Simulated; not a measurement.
**AlH2S2 (SMILES [SH][Al][SH]) (doublet): density, localisation and related maps**

Input file:

```
crystal:
  periodic: [false, false, false]
  atoms:
    - { symbol: S, position_ang: [-1.6203, -0.7567, -0.7923] }
    - { symbol: Al, position_ang: [-0.3356, 0.8326, 0.1739] }
    - { symbol: S, position_ang: [1.7726, 0.3069, 0.6999] }
    - { symbol: H, position_ang: [-2.0474, -1.1714, 0.439] }
    - { symbol: H, position_ang: [1.42723, -0.14188, 2.0023] }
magnetization:
  spin_polarized: true
  initial_magnetization: 1
basis:
  gaussian: { orbitals: "6-31G*" }
hamiltonian:
  xc: r2scan
relax:
  f_tol: 0.015
  max_steps: 40
output:
  orbitals: {}
```

Run with:

```sh
dft run input.yaml --threads 1 --pin off --max-ram 2048MiB --backend cpu --events-out ev --progress --plain --runs-dir out
```

The fields are those of the relaxed geometry.

Level of theory: UKS r2SCAN/6-31G*.

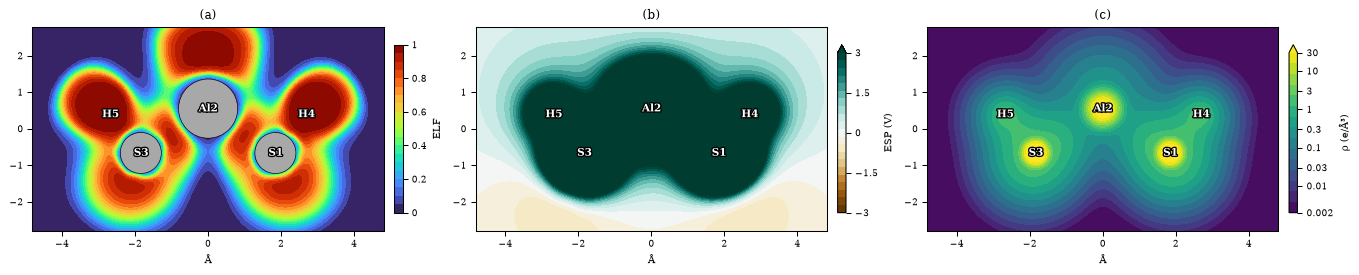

Figure 1. (a) electron localisation function; (b) electrostatic potential; (c) total electron density on the molecular plane. Grey discs cover the atomic cores in the ELF map.

**What do the fields say about this system?**

Atoms in the plane: S, Al and H.
Al–S (2.21 Å): ρ is about 0.65 e/Å³ halfway; the ELF peaks at about 0.90 in the valence shell of S, 0.9 Å from its nucleus, and is about 0.85 at the midpoint.
S–H (1.35 Å): the density is about 1.4 e/Å³ at the midpoint; the ELF climbs to about 1 towards the hydrogen, as it does in any bond to H.
The ELF also peaks beside S3, S1 and Al2, away from the bonds: non-bonding electrons, paired or unpaired.
In this plane, outside the dense part of the molecule, the potential is most negative (−0.7 V) near S1 and S3.

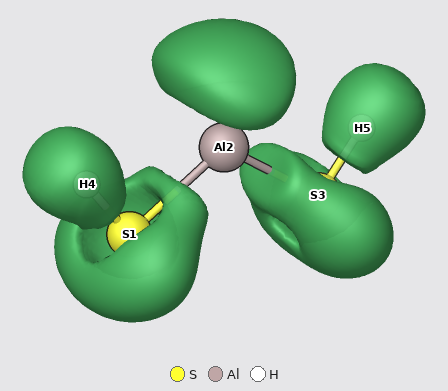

Figure 2. Isosurface of the electron localisation function at 0.8 (green), seen at a tilt. Only the valence region is drawn (cores and ρ < 0.01 e/Å³ removed).

**Where are the electrons localised?**

The ELF exceeds this value in two regions around hydrogen nuclei, two regions on S in which the atom's valence shell and bonds are merged and one lobe on Al, pointing away from the bonds (non-bonding electrons).

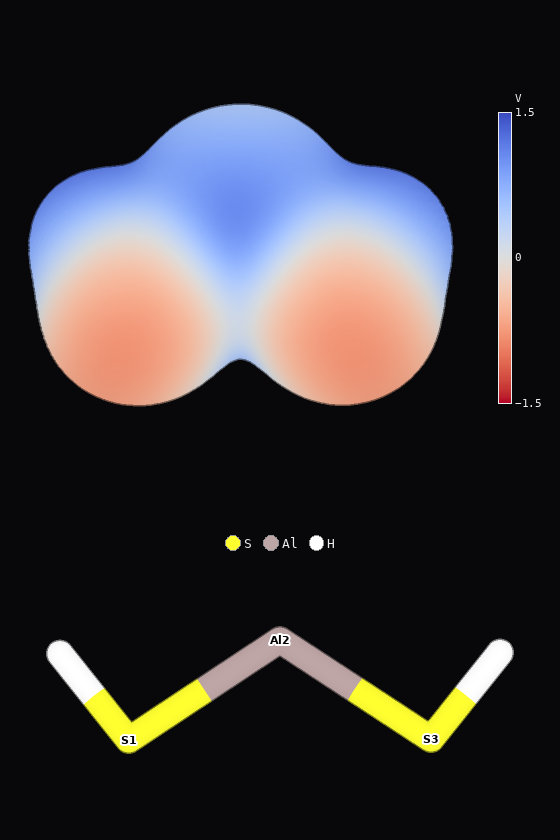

Figure 3. The electrostatic potential painted on the density surface at 0.001 e/bohr³, seen across its widest extent; red is negative and blue positive. The bare structure is drawn below in the same view.

**Where is the surface potential most negative and most positive?**

The most negative region (about −0.8 V) lies over S1 and S3, the most positive (about +1.2 V) over H4 and H5.

Cost: the r2SCAN/6-31G* relaxation behind this (5 atoms in its input) took 70 s of wall time on one thread of Intel Xeon Platinum 8488C (Sapphire Rapids), with a peak memory of 0.19 GiB. The host was shared with other jobs. The program was a development build.
